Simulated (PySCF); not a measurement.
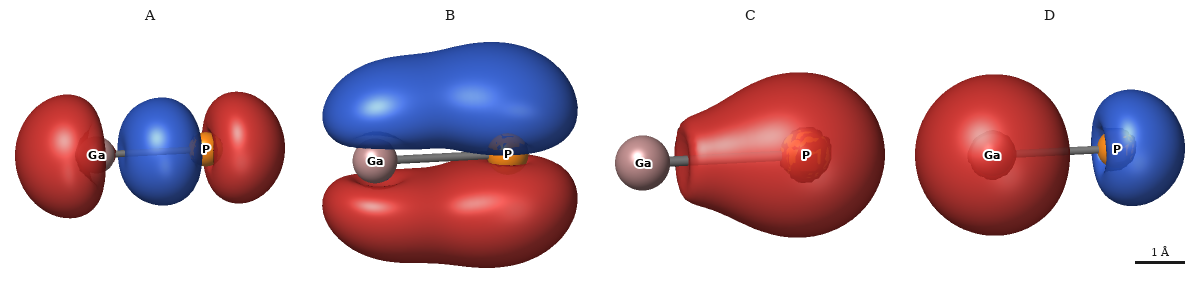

Figure. GaP (charge +1, quartet). Four frontier β-spin orbitals, each drawn at the value that holds 80 % of its norm (red and blue are the two phases), in no order; of a degenerate pair one member is drawn.

All numbers below come from PBE0/def2-TZVPPD, non-relativistic Hamiltonian with scalar-relativistic core potentials where named, at a bond length of 2.619 Å in PySCF.

Q: Label each orbital by symmetry, say whether it is occupied, and order them by energy.

A: Orbital C: σ, occupied in this spin, −19.82 eV; mainly on P (85 %).
Orbital D: σ, occupied in this spin, −15.61 eV; mainly on Ga (80 %).
Orbital A: σ, empty in this spin, −9.46 eV; shared between the atoms (Ga 45 %, P 55 %).
Orbital B: π, empty in this spin, −8.84 eV; bonding, with no node between the atoms.
